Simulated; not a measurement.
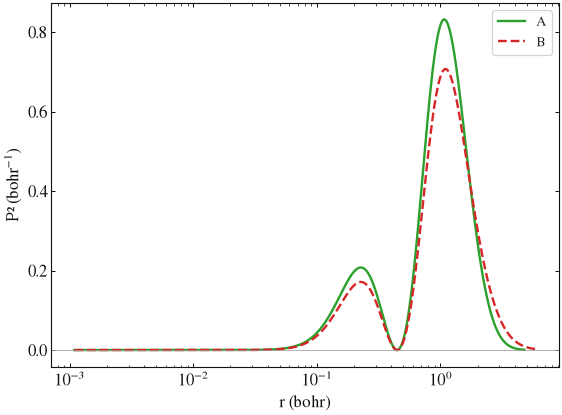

Two charge states of palladium were computed: Pd in [Kr] 4d10; Pd²⁺ in [Kr] 4d8 (both spins equally filled). Method: scalar-relativistic Kohn-Sham, PBE, spin-polarised, spherical densities, point nucleus; computed with the in-house radial solver.

The plot shows P² of the 4d up orbital in both runs (large components where relativistic).

Assign A and B.

A is Pd²⁺ in [Kr] 4d8 (both spins equally filled) (⟨r⟩ = 1.37 bohr, eigenvalue −27.3 eV); B is Pd in [Kr] 4d10 (⟨r⟩ = 1.59 bohr, eigenvalue −4.05 eV). Fewer electrons screen less, so the orbital shrinks.

Cost: of two timed runs behind this, the shorter needed 0.26 s of wall time and the longer 0.29 s, on one thread (processor not recorded).
